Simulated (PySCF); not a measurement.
# C5H12Ge (Ge(vinyl)Me3): what the fields show

Input

```
{"job": {"kind": "uv", "xc": "PBE0", "basis": "def2-SVPD", "ip": false, "nstates": 15}, "charge": 0, "multiplicity": 1}
Ge    -0.085443    -0.168697    -0.239477
C     -0.055396    -0.192801     1.713789
C      0.382776     0.823198     2.463428
H     -0.412515    -1.094656     2.228545
H      0.752977     1.756021     2.020286
H      0.395984     0.781408     3.558984
C      1.754740    -0.166230    -0.904488
H      1.772804    -0.135048    -2.004618
H      2.287868    -1.069559    -0.572829
H      2.297712     0.711985    -0.524208
C     -0.994290     1.452180    -0.851892
H     -0.987916     1.510546    -1.950753
H     -0.492287     2.347565    -0.455427
H     -2.038530     1.464205    -0.506333
C     -1.020138    -1.762328    -0.878690
H     -2.052288    -1.791148    -0.498022
H     -0.502982    -2.673665    -0.542293
H     -1.059416    -1.776046    -1.978273
```

Command:

```sh
OMP_NUM_THREADS=1 python probes_run.py task.json out
```

Geometry: PBE0-D3(BJ)/def2-SVP.

The calculation used PBE0/def2-SVPD, SCF density, gas phase in PySCF.

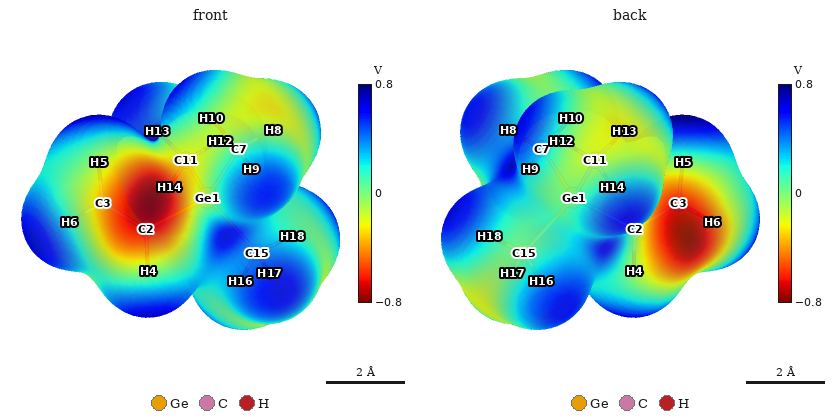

Figure 1. The molecular electrostatic potential painted on the density surface at 0.002 e/bohr³, seen from the front and from behind; red is negative and blue positive.

> Describe the electrostatic potential map.

The most negative region (about −0.8 V) lies over the π face of C2 and C3, the most positive (about +0.7 V) over Ge1 and H5.

> How polar is the molecule by this calculation?

Its dipole moment is 0.17 D.

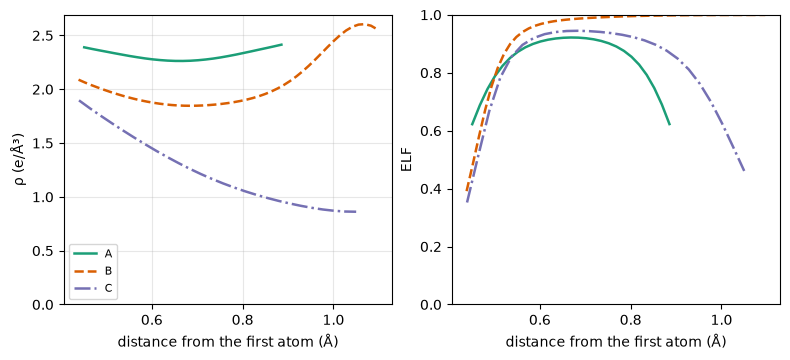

Figure 2. Total electron density and electron localisation function along straight lines between neighbouring atoms. The curves leave out the atomic cores.

> Which curve belongs to which contact (C–C, C–Ge and C–H)? The first atom named is at distance zero.

Curve A: C–C (1.34 Å): the density is about 2.3 e/Å³ at the midpoint; the ELF peaks at about 0.90 between the atoms; a multiple bond. Curve B: C–H (1.10 Å): the density is about 1.9 e/Å³ at the midpoint; the ELF climbs to about 1 towards the hydrogen, as it does in any bond to H; a covalent bond by its length. Curve C: C–Ge (1.95 Å): ρ at the midpoint is about 0.88 e/Å³; the ELF peaks at about 0.95 in the valence shell of C, 0.7 Å from its nucleus, and is about 0.70 at the midpoint.

Cost: the TDDFT PBE0/def2-SVPD run behind this (18 atoms in its input) took 1.8 min on one thread of Arm Neoverse N1, with a peak memory of 0.99 GiB. The host was shared with other jobs.
